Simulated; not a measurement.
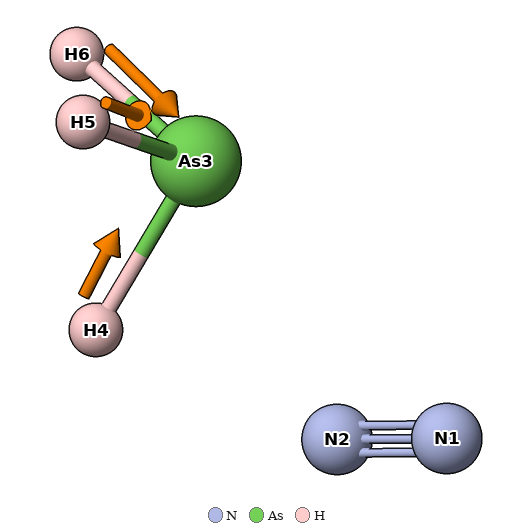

The arrows show one normal mode. Harmonic vibrations computed with RKS PBE0-D4/def2-TZVP at a stationary point of the same level.

> What kind of motion is it?

Mostly in-phase stretching of 3 As–H bonds.

> At what wavenumber does it lie?

2216 cm⁻¹; it is mode 9 of 12 counted from the lowest.

Run time: the PBE0-D4/def2-TZVP vibrational analysis behind this (6 atoms in its input) needed 31 s of wall time on 2 threads (processor not recorded). The program was a development build.
